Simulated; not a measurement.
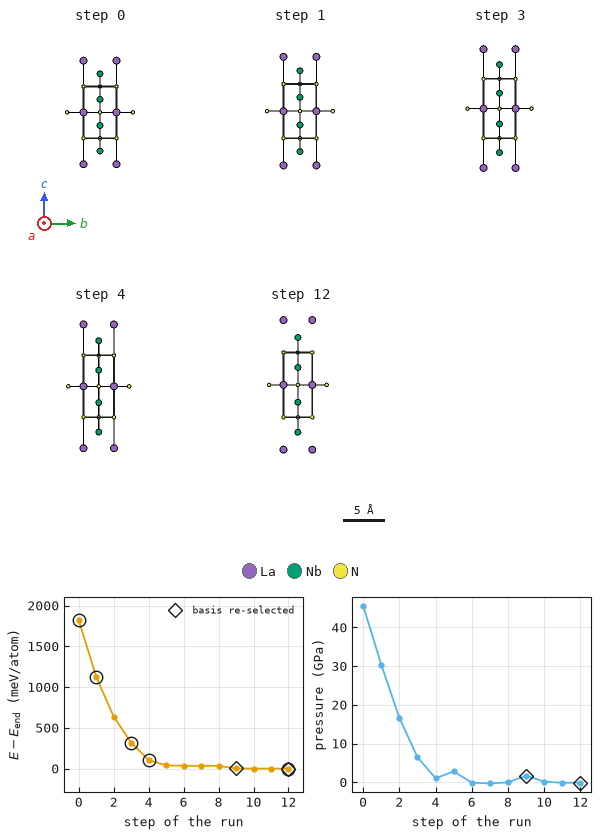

Frames of a relaxation of a crystal of LaNb2N3 (a generated structure, set up in P4/mmm) (coarse preliminary run), marked on the history of the run. A ball-and-stick model of the cell of the calculation, seen along the a axis.

These are results of DFT PBE, scalar-relativistic, plane waves, PAW, not measurements.

Input file:
```yaml
crystal:
  lattice:
    - [4.10584945, 0.0, 0.0]
    - [0.0, 4.10584945, 0.0]
    - [0.0, 0.0, 6.44325509]
  atoms:
    - { symbol: La, position: [0.0, 0.0, 0.5] }
    - { symbol: Nb, position: [0.5, 0.5, 0.2473511] }
    - { symbol: Nb, position: [0.5, 0.5, 0.7526489] }
    - { symbol: "N", position: [0.5, 0.5, 0.0] }
    - { symbol: "N", position: [0.0, 0.0, 0.0] }
    - { symbol: "N", position: [0.5, 0.5, 0.5] }
basis:
  ecutwfc: 420
kpoints:
  mp_grid: { grid: [4, 4, 4] }
hamiltonian:
  xc: pbe
scf:
  occupations: { method: gaussian, width: 0.1 }
  lower_state_search: "off"
output:
  forces: true
  stress: true
  eigenvalues: true
  populations: true
magnetization:
  spin_polarized: true
relax:
  adjacent_minimum: "off"
  f_tol: 0.04
  max_steps: 70
  cell: { stress_tol: 0.4 }
```

Launched with:
```bash
dft run input.yaml --threads 1 --pin off --max-ram 2560MiB --backend cpu --events-out ev --progress --plain --runs-dir out
```

Describe the path.

The largest moves relative to the cell, 0.13 Å, are those of Nb2 and Nb3. Nb3 goes along +c. La and N stay in place. The drawn cell changes as follows: a = b 4.106 → 3.581 Å (−12.8 %), c 6.443 → 8.068 Å (+25.2 %); the volume changes by −4.7 %. Some distances before and after: Nb2–Nb3 3.256 → 4.328 Å, La1–N5 3.222 → 4.034 Å, Nb2–Nb3 (another image) 3.187 → 3.740 Å, Nb2–N6 1.628 → 2.164 Å. The space group stays P4/mmm (No. 123). The energy falls by 1818 meV per atom in 10 accepted moves (12 points after the start). Largest force component: 1.9 eV/Å at the start, 0.024 eV/Å at the end. The pressure goes from 45.65 to −0.11 GPa. The SCF was repeated twice at an unchanged geometry on a basis and grid sized afresh for the cell, which shifted the energy by 31.5 meV per atom at most. Cost: 86 s on 1 thread of Intel(R) Xeon(R) 6975P-C (Granite Rapids), on a shared host, peak memory 0.51 GiB. Energy changes below include the shifts from bases selected anew. From step 0 to 1: volume +4.3 %, energy −695 meV per atom. From step 1 to 3: Nb atoms move most (0.04 Å), volume +3.9 %, energy −804 meV per atom. From step 3 to 4: Nb atoms move most (0.02 Å), volume −5.9 %, energy −213 meV per atom. From step 4 to 12: Nb atoms move most (0.05 Å), volume −6.5 %, energy −105 meV per atom.

| step | E − E(0), meV/atom | largest force component, eV/Å | pressure, GPa | volume, Å³/atom | note |
| --- | --- | --- | --- | --- | --- |
| 0 | 0.00 | 1.9259 | 45.65 | 18.103 |  |
| 1 | -695.29 | 1.5794 | 30.42 | 18.882 |  |
| 2 | -1182.39 | 0.6697 | 16.65 | 19.488 |  |
| 3 | -1499.71 | 0.5251 | 6.47 | 19.612 |  |
| 4 | -1712.31 | 0.5245 | 1.05 | 18.453 |  |
| 5 | -1777.78 | 0.3834 | 2.80 | 16.906 |  |
| 6 | -1782.78 | 0.2072 | -0.10 | 17.236 |  |
| 7 | -1783.34 | 0.1196 | -0.30 | 17.135 |  |
| 8 | -1783.47 | 0.0056 | -0.02 | 17.137 |  |
| 9 | -1814.93 | 0.1042 | 1.70 | 17.137 | same geometry, new basis |
| 10 | -1817.29 | 0.0008 | 0.19 | 17.228 |  |
| 11 | -1817.34 | 0.0250 | -0.13 | 17.247 |  |
| 12 | -1817.54 | 0.0244 | -0.11 | 17.247 | same geometry, new basis |

Limits of the set-up: the k-point mesh may be coarse for a cell with partly filled bands.
